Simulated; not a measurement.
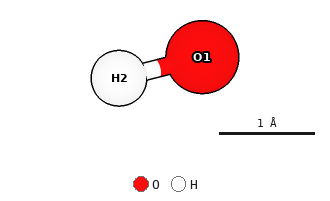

*The structure (ball-and-stick view, seen at a tilt; atoms are numbered from 1 in the order of the input).*

Bond lengths as drawn: H–O 0.98 Å.

**HO: single-point calculation**

The run: single-point calculation of HO, multiplicity 2. Method and program: SVWN5/def2-TZVPP, UKS.

The geometry was optimised with B3LYP/def2-SVP.

**Input**
```yaml
crystal:
  periodic: [false, false, false]
  atoms:
    - {symbol: O, position_ang: [0.110708, 0.540760, -0.448076]}
    - {symbol: H, position_ang: [1.015092, 0.916940, -0.500824]}
basis:
  gaussian:
    orbitals: def2-TZVPP
magnetization:
  spin_polarized: true
  initial_magnetization: 1
hamiltonian:
  xc: {name: SVWN5}
```

Run on 1 thread of Arm Neoverse V1, 112 GiB of memory available, shared host.

Run as:
```bash
dft run molecule.yaml --threads 1 --pin off --max-ram 3480MiB --events-out events.jsonl --progress --plain --runs-dir runs
```

**The program's output**
```
Functional definition: SVWN5
  name "SVWN5"
  exchange = slater_x
  correlation = vwn5_c
210 factors; their error is unknown
mean field evaluation 1: about -2044.6068 eV, gradient 2.3e1 eV
mean field evaluation 2: about -2041.1949 eV, gradient 3.9e1 eV
mean field evaluation 4: about -2046.3175 eV, gradient 5.9e-1 eV
mean field evaluation 8: about -2046.3158 eV, gradient 1.4e-2 eV
mean field evaluation 16: about -2046.3210 eV, gradient 1.4e-1 eV
mean field -2046.31583418 eV, -75.2007198633 hartree, gradient 1.9e-5 eV, S^2 0.751983; 2 other end points of the search recorded, 0 dependent functions left out
reference -2046.31584963 eV, -75.2007204314 hartree; 5, 4 occupied and 40, 41 virtual orbitals, 210 factors
Total energy: -2046.31584963 eV, -75.2007204314 hartree
```

**Results in brief**

- outcome: converged
- total energy: −75.200720 hartree
- basis functions: 45
- ⟨S²⟩: 0.752
- SCF solution under orbital rotations: stable
- peak memory: 0.084 GiB

The run behind this (2 atoms in its input) needed 0.28 s on one thread of Arm Neoverse V1. The machine was shared with other jobs. The program was a development build.
